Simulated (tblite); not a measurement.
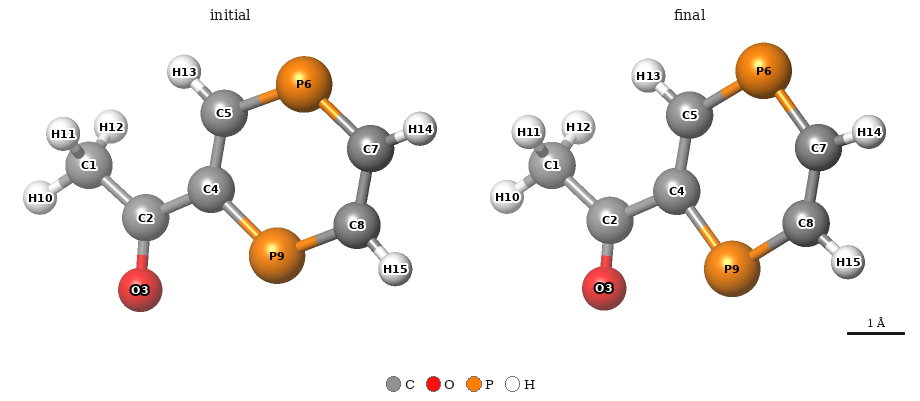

The structure of C₆H₆OP₂ before (left) and after (right) a relaxation, at one scale.

The picture is a ball-and-stick view, seen at a tilt.

Theory: GFN2-xTB geometry optimisation, gas phase in tblite. 

### Summarise the run.

Over 36 geometry steps the energy falls by 35.1 kcal/mol. P9 moves most after the best rigid fit: 0.26 Å. By element the largest moves are P 0.26 Å, C 0.25 Å, H 0.23 Å, O 0.08 Å. Some distances before and after: P6–P9 3.093 → 3.576 Å, C2–O3 1.284 → 1.214 Å, C1–H10 1.137 → 1.087 Å, C1–C2 1.473 → 1.504 Å. Among the angles between lasting bonds that change: C5–P6–C7 122.7° → 102.1°, C4–P9–C8 120.5° → 101.4°, P6–C7–C8 116.9° → 128.7°.
